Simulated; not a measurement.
Single-point calculation, with input and output: KF

System: KF (Fm-3m, 2 atoms in the cell).
Method: DFT, r2SCAN, plane waves, PAW, no spin polarisation.

The structure was built on a prototype by a generator. The geometry comes from this level: r2SCAN. It belongs to a series of runs on one base structure; here: hamiltonian.xc = r2scan. Figures and captions count atoms from 1; the log counts them from 0 in places.

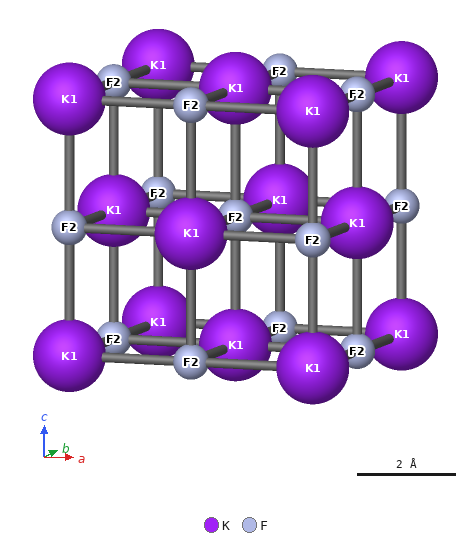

*The input geometry (ball-and-stick view of the cell 4 times as large as that of the calculation, set on its symmetry axes, seen slightly off an axis; atoms are numbered from 1 in the order of the input).*

Near neighbours in the crystal (not all of them lie inside the picture): K has 6 F at 2.66 Å; F has 6 K at 2.66 Å.

### Input file
```yaml
crystal:
  lattice:
    - [0.0, 2.6589605792, 2.6589605792]
    - [2.6589605792, 0.0, 2.6589605792]
    - [2.6589605792, 2.6589605792, 0.0]
  atoms:
    - { symbol: K, position: [0.0, 0.0, 0.0] }
    - { symbol: F, position: [0.5, 0.5, 0.5] }
kpoints:
  mp_grid: { grid: [6, 6, 6] }
hamiltonian:
  xc: r2scan
scf:
  occupations: { method: fixed }
  n_extra_bands: 4
output:
  forces: true
  stress: true
  eigenvalues: true
```

Hardware: 4 threads of an Arm (aarch64) CPU, shared host.

Run as:
```bash
dft run input.yaml --threads 4 --pin off --max-ram 3686MiB --backend cpu --events-out ev --progress --plain --runs-dir out
```

### The program's output
```
scf.n_extra_bands = 4 over 8 filled bands (N_el = 16.0): the run solves 12 bands
Engine: dft, aarch64-unknown-linux-gnu
Pseudopotentials: kind: paw
Pseudopotential: K, paw, valence charge 9, recommended cutoff 500 eV (meta_gga), K.paw
Pseudopotential: F, paw, valence charge 7, recommended cutoff 500 eV (meta_gga), F.paw
Functional definition: r2SCAN
  parameter k0 = 0.174
  parameter k1 = 0.065
  parameter a1 = 4.9479
  exchange = r2scan_x(k0 = k0, k1 = k1, a1 = a1)
  correlation = r2scan_c
Crystal: 2 atoms, lattice volume = 37.598 Å³
Basis set: ecut = 500 eV, 941 PW (Γ), exchange–correlation on 120×120×120 points (64 copies of the dense FFT grid, shifted against one another)
Bands: 12, of which v1, the nominal top of the filled ones, is band 8 counted from 1 (7 counted from 0)
Symmetry: 48 space group operations
Space group: Fm-3m (ITA 225), of the structure as read, at distance tolerance 3.4e-5 Å
k-points: 16 of 216
Non-local potential: K, projectors of the file, l = 0: 3, l = 1: 2, l = 2: 2
Non-local potential: F, projectors of the file, l = 0: 2, l = 1: 2, l = 2: 1
PAW form: soft (Blöchl's): semilocal exchange-correlation on the pseudo side does not see the compensation charge
PAW frozen core: K, regenerated for the run's functional (the file was generated under x = pbe(κ = 0.804, μ = 0.2195149727645171), c = pbe(β = 0.06672455060314922))
PAW frozen core: F, regenerated for the run's functional (the file was generated under x = pbe(κ = 0.804, μ = 0.2195149727645171), c = pbe(β = 0.06672455060314922))
PAW one-centre angular grid: K, 302 points (default); XC on 160 Gauss nodes
PAW one-centre angular grid: F, 302 points (default); XC on 160 Gauss nodes
Initial density: superposition of atomic densities (neutral atoms: chi_scale 0, normalization atom), corrected by the library's trained network
Initial wavefunctions: pseudopotential atomic-orbital guess
Functional: x = r2scan, c = r2scan; τ floored in thin density (d = 2e-4 eV/Å³)
SCF iter   1: F=—  HF=-2355.152276 eV  |F-HF|=—  |Δ(HF+E_count)|=         —  Δρ=7.38e-3  dr2=1.89e-2  dr2_τ=2.74e-2  ethr=1.77e-3  ⟨swp⟩=4.2  Hψ=1040  notcnv=0  defer=24
preconditioner: auto → none  [insulator: Δε(μ)=7.220 eV  Ē_g=18.838 eV  n_scr=14 (ndim 8)  ℏωp=22.7 eV  f_vac=0.128  ε∞_Penn≈2.4]
SCF iter   2: F=—  HF=-2355.192562 eV  |F-HF|=—  |Δ(HF+E_count)|=   4.03e-2  Δρ=5.20e-3  dr2=3.62e-3  dr2_τ=8.43e-4  ethr=1.18e-4  ⟨swp⟩=3.0  Hψ=489  notcnv=0  defer=30
SCF iter   3: F=—  HF=-2355.191721 eV  |F-HF|=—  |Δ(HF+E_count)|=   8.40e-4  Δρ=1.50e-3  dr2=3.12e-4  dr2_τ=5.85e-5  ethr=2.26e-5  ⟨swp⟩=2.0  Hψ=338  notcnv=0  defer=29
SCF iter   4: F=—  HF=-2355.191691 eV  |F-HF|=—  |Δ(HF+E_count)|=   2.99e-5  Δρ=2.33e-4  dr2=4.43e-6  dr2_τ=2.11e-6  ethr=1.95e-6  ⟨swp⟩=3.0  Hψ=306  notcnv=0  defer=30
SCF iter   5: F=—  HF=-2355.191696 eV  |F-HF|=—  |Δ(HF+E_count)|=   4.55e-6  Δρ=3.16e-5  dr2=1.27e-7  dr2_τ=3.81e-8  ethr=2.77e-8  ⟨swp⟩=2.1  Hψ=297  notcnv=0
SCF iter   6: F=-2355.191696 eV  HF=-2355.191696 eV  |F-HF|=4.63e-9  |Δ(HF+E_count)|=   1.41e-7  Δρ=5.01e-6  dr2=3.79e-9  dr2_τ=9.98e-10  ethr=6.25e-10  ⟨swp⟩=5.9  Hψ=1034  notcnv=0
SCF 1 converged in 6 iterations: F = -2355.191696 eV  dr2 = 3.79e-9
  greatest PAW one-centre occupation: 0.989 electrons in one spin orbital (limit 2), on the K atom at site 0 (counted from 0), in its partial waves of l = 0
SCF converged after 6 iterations
Free energy (F): -2355.191696 eV
Harris-Foulkes:  -2355.191696 eV  (|F-HF|=4.63e-9)
Internal energy: -2355.191696 eV  (E = F + TS)
E sigma→0 (E₀):  -2355.191696 eV
Fermi energy:    1.015628 eV
--- Per-component energies (eV) ---
  E_band       = -136.933309
  E_kinetic    = 463.807262
  E_local      = -1104.782262  (includes V_loc(G=0)·N_el)
  E_nonlocal   = 85.245885
  E_hartree    = 398.912494
  E_xc         = -214.609566
  E_vxc        = -304.753514  (∫ρ·V_xc dr)
  E_paw        = -990.687273  (= ΣΔE_a)
  E_vpaw       = -94.247770  (= ΣTr[D̂ρ^β])
  E_aug_tail   = 0.000950  (compensation charges beyond the density's cutoff)
  E_vtau       = 19.972513  (kinetic-family band-sum trace: ∫τ·v_τ [+ j·A + Jᵃ·Aᵃ] dr)
  E_ewald      = -992.851610
  E_core_change = -0.227577  (= ΣΔE_core)
  E_smearing   = -0.000000  (= −TS)
  E_closure    = -0.000000  (closes the sum)
  Σ components = -2355.191696   (vs F -2355.191696, Δ=0.00e0)
--- Forces (eV/Å), atoms counted from 1 ---
  atom   1  K     -0.00000000     0.00000000     0.00000000
  atom   2  F      0.00000000    -0.00000000     0.00000000
  max |Σ_I F_I| component: 4.08e-29 eV/Å
--- Stress (GPa, compression-positive) ---
        0.005550       0.000000      -0.000000
        0.000000       0.005550       0.000000
       -0.000000       0.000000       0.005550
  P = ⅓ Tr σ = 0.0055 GPa (0.055 kbar)
--- Band table (eV; the first three rows and the last of 16) ---
  k-point 0: bands = ["-25.9851", "-18.7813", "-8.4562", "-8.4562", "-8.4562", "1.0156", "1.0156", "1.0156", "7.9239", "12.5145", "12.5145", "12.5145"]
  k-point 1: bands = ["-25.9597", "-18.8047", "-8.5290", "-8.4654", "-8.4654", "0.7904", "0.9256", "0.9256", "8.6752", "12.0561", "12.8867", "12.8867"]
  k-point 2: bands = ["-25.9082", "-18.8521", "-8.6727", "-8.4833", "-8.4833", "0.4065", "0.7509", "0.7509", "10.2176", "11.8070", "13.6442", "13.6442"]
  k-point 15: bands = ["-25.8584", "-18.8270", "-8.9515", "-8.7697", "-8.5793", "0.7011", "0.8415", "0.9097", "10.5807", "12.3225", "12.9709", "15.5570"]
```

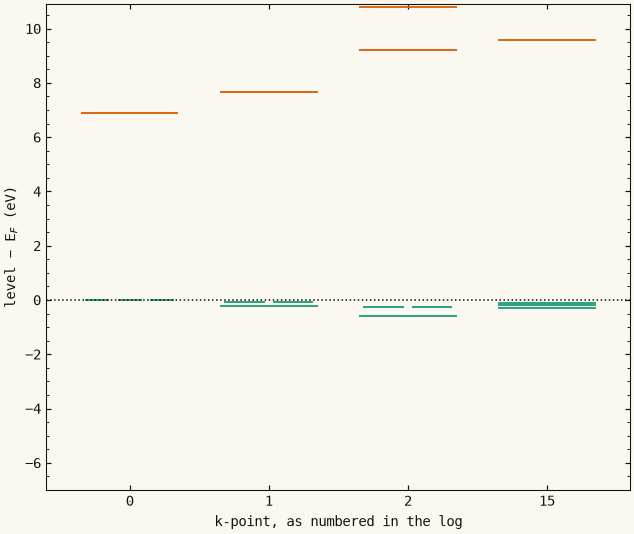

*Kohn–Sham levels near the Fermi level (dotted) at the few k-points that the log prints; levels within 0.02 eV of each other stand side by side.*

Among these points the highest filled and lowest empty levels are 6.91 eV apart, which is the gap on the mesh.

### Results in brief

| quantity | value |
| --- | --- |
| outcome | converged |
| space group (tolerance 0.01 Å) | Fm-3m (225) |
| electrons treated | 16 |
| free energy | −2355.1917 eV |
| Fermi energy | 1.016 eV |
| gap on the k-point mesh | 6.91 eV |
| pressure | 0.01 GPa |
| largest force (length of the vector) | under 0.001 eV/Å |
| wall time | 0.66 s (CPU time 2 s) |
| peak memory | 0.38 GiB |

Settings chosen away from the usual ones: hamiltonian.xc = r2scan.
